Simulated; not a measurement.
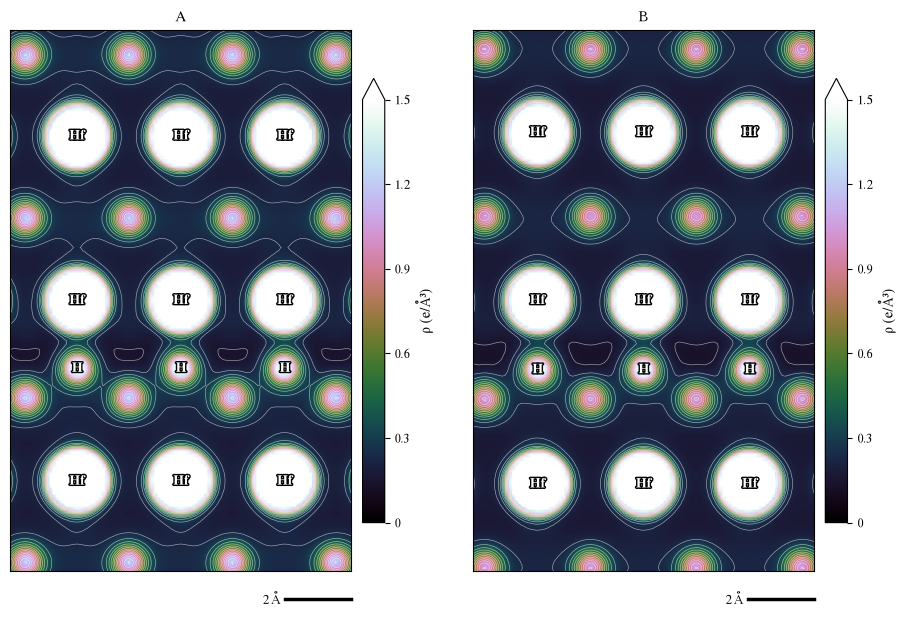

Hf3H. The valence electron density of two cells that differ in size, on the (100) plane of each (indices in the axes of the calculation cell), at one length scale and on one colour scale; one has 16.5 and the other 17.5 Å³ an atom.

Method: DFT PBE, scalar-relativistic, plane waves, PAW.

Core electrons are frozen (PAW), and the valence fields are smoothed inside the atomic spheres.

### Which panel shows the smaller cell, and what does the compression change?

Panel A is the smaller cell, by 6 % in volume. From the larger cell to the smaller, one Hf–Hf contact goes from 3.21 to 3.14 Å, and the density at its midpoint from 0.19 to 0.21 e/Å³; Hf–H goes from 2.09 to 2.05 Å, and the density at its midpoint from 0.56 to 0.64 e/Å³; the pressure goes from 0.0 to 8 GPa.

Wall times with 8 atoms in the input: PBE fixed-volume relaxation, 2.4 min; PBE cell relaxation, 3.2 min. They ran on one thread of Intel Xeon at 2.7 GHz. Each time covers all that its run computed. The hosts were shared, so the times are rough. The program was a development build.
